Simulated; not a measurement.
# Run report: Si$_{8}$F, geometry relaxation (part 1 of 4)

- system: Si$_{8}$F (slab, 9 atoms in the cell)
- method: DFT PBE+D3(BJ), scalar-relativistic, plane waves, PAW, PAW set soft_1, spin-polarised

The input holds or restrains some coordinates. Forces given for the steps count only the free coordinates. Figures and captions count atoms from 1; the log counts them from 0 in places.

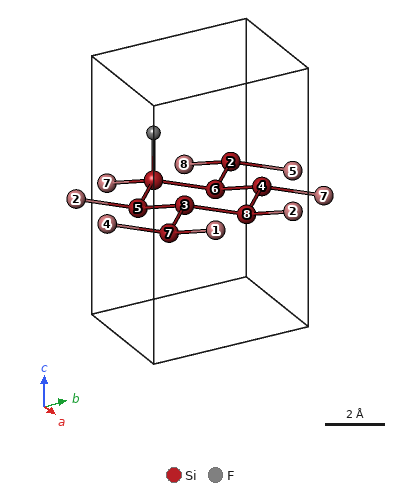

The structure as given in the input (ball-and-stick view of the cell of the calculation, with the vacuum cut short, seen slightly off an axis; neighbours outside the cell are drawn fainter; atoms are numbered from 1 in the order of the input). An atom can appear more than once, as a periodic image. Near neighbours in the periodic cell (some may lie outside the picture): Si has 1 F at 1.68 Å and 3 Si at 2.27 Å; Si has 3 Si at 2.27 Å; F has 1 Si at 1.68 Å.

**Summary**

| quantity | value |
| --- | --- |
| outcome | converged under the restraints of the input |
| electrons treated | 39 |
| free energy | −5891.8287 eV |
| work function, top face | 5.39 eV |
| work function, bottom face | 4.82 eV |
| Fermi energy | −2.802 eV |
| gap on the k-point mesh | none (metallic) |
| net moment of the cell | 0.49 μB |
| integrated absolute moment | 0.65 μB |
| final volume | 818.99 Å³ |
| work function (upper face) | 5.39 eV |
| largest force (length of the vector) at the end, held atoms and coordinates included | 1.386 eV/Å |
| hardware | 1 thread of Arm Neoverse V2, 24 GiB of memory available, shared host |
| wall time | 4.6 min |
| peak memory | 0.93 GiB |

**The input**
```yaml
crystal:
  lattice:
    - [7.6950509528, 0.0, 0.0]
    - [-3.8475254764, 6.6641096085, 0.0]
    - [0.0, 0.0, 15.9707979125]
  atoms:
    - { symbol: Si, position: [0.1666666667, 0.3333333333, 0.2799357889] }
    - { symbol: Si, position: [0.1666666667, 0.8333333333, 0.2799357889] }
    - { symbol: Si, position: [0.6666666667, 0.3333333333, 0.2799357889] }
    - { symbol: Si, position: [0.6666666667, 0.8333333333, 0.2799357889] }
    - { symbol: Si, position: [0.3333333333, 0.1666666667, 0.2504571169] }
    - { symbol: Si, position: [0.3333333333, 0.6666666667, 0.2504571169] }
    - { symbol: Si, position: [0.8333333333, 0.1666666667, 0.2504571169] }
    - { symbol: Si, position: [0.8333333333, 0.6666666667, 0.2504571169] }
    - { symbol: F, position: [0.1666666667, 0.3333333333, 0.385127778], spin: 1.0 }
basis:
  ecutwfc: 420
kpoints:
  mp_grid: { grid: [6, 6, 1] }
hamiltonian:
  xc: pbe
  pseudopotentials: { kind: paw, paw: { folder: soft_1 } }
  dispersion: d3bj
scf:
  occupations: { method: gaussian, width: 0.1 }
output:
  forces: true
  eigenvalues: true
  populations: true
magnetization:
  spin_polarized: true
relax:
  adjacent_minimum: "off"
  f_tol: 0.025
  max_steps: 16
  constraints: [{ sites: [0, 1, 2, 3, 4, 5, 6, 7] }, { sites: [8], fix: xy }]
efield:
  axis: 3
  dipole_correction: true
  ramp_width: 0.04
```

Launch command:
```bash
dft run input.yaml --threads 1 --pin off --max-ram 3072MiB --backend cpu --events-out ev --progress --plain --runs-dir out
```

**The program's output**
```
Engine: dft, aarch64-unknown-linux-gnu
Pseudopotentials: kind: paw
Pseudopotential: Si, paw, valence charge 4, recommended cutoff 420 eV (normal), [file]
Pseudopotential: F, paw, valence charge 7, recommended cutoff 420 eV (normal), [file]
Functional definition: PBE
  parameter kappa = 0.804
  parameter beta = 0.06672455060314922
  exchange = pbe_x(kappa = kappa, mu = beta*pi^2/3)
  correlation = pbe_c(beta = beta)
Crystal: 9 atoms, lattice volume = 818.993 Å³
Basis set: ecut = 420 eV, 15995 PW (Γ), exchange–correlation on 108×108×216 points (8 copies of the dense FFT grid, shifted against one another)
Bands: 29, of which v1, the nominal top of the filled ones, is band 20 counted from 1 (19 counted from 0)
Symmetry: 6 space group operations
k-points: 7 of 36 (time reversal used)
Non-local potential: Si, projectors of the file, l = 0: 2, l = 1: 2, l = 2: 1
Non-local potential: F, projectors of the file, l = 0: 2, l = 1: 2, l = 2: 1
PAW form: soft (Blöchl's): semilocal exchange-correlation on the pseudo side does not see the compensation charge
PAW one-centre angular grid: Si, 110 points (default); XC on 64 Gauss nodes
PAW one-centre angular grid: F, 110 points (default); XC on 64 Gauss nodes
Initial density: superposition of atomic densities (neutral atoms: chi_scale 0, normalization atom)
Starting moments: Σ|m| = 1 μB on 1 of 9 sites
Initial wavefunctions: pseudopotential atomic-orbital guess
Functional: x = pbe(κ = 0.804, μ = 0.2195149727645171), c = pbe(β = 0.06672455060314922)
```
